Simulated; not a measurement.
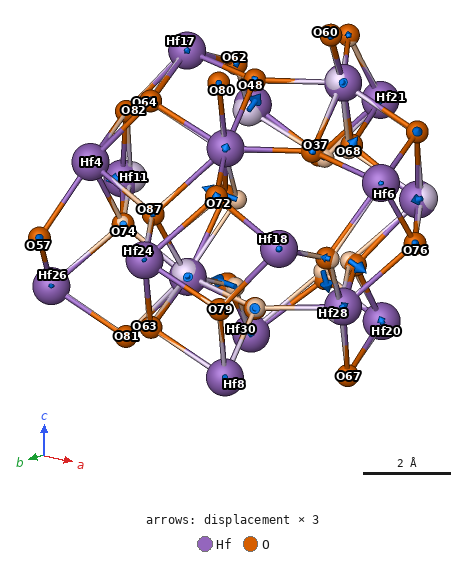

A relaxation of a defect cell of composition Hf$_{31}$O$_{63}$. The starting structure is drawn faded, the final one solid; blue arrows show the displacements, 3 times their true length.

The picture is a ball-and-stick view of the atoms within 5.0 Å of the atom that moves most (axes of the cell of the calculation (origin shifted)), seen from a free direction.

The calculation used DFT, PBEsol, PAW, plane waves. (plane-wave cutoff 420 eV; k-point mesh 1 × 1 × 1; mesh shifted by (0.25, 0.25, 0.25); collinear spin; atoms relaxed in a fixed cell; force threshold 0.03 eV/Å; at most 80 steps)

Q: What happened in the run?

A: The largest move is that of an O atom, 0.29 Å roughly along [−3 1 1]. By element the largest moves are O 0.29 Å, Hf 0.20 Å. The cell stays as it was. Near-neighbour distances that change, for instance: Hf–Hf 3.283 → 3.640 Å, Hf–O 2.232 → 2.076 Å, Hf–Hf 3.406 → 3.553 Å, Hf–O 2.174 → 2.035 Å. Among the angles between lasting bonds that change: Hf–O–Hf 110.6° → 119.4°, Hf–O–Hf 104.8° → 111.5°, Hf–O–Hf 108.7° → 113.9°. The energy falls by 3.174 eV per cell of the calculation in 9 geometry steps. The largest force component goes from 3.5 to 0.027 eV/Å. Cost: 31 s on 1 × NVIDIA GB300 Max-Q with 8 threads of Arm Neoverse-V2, peak memory 2.4 GiB.
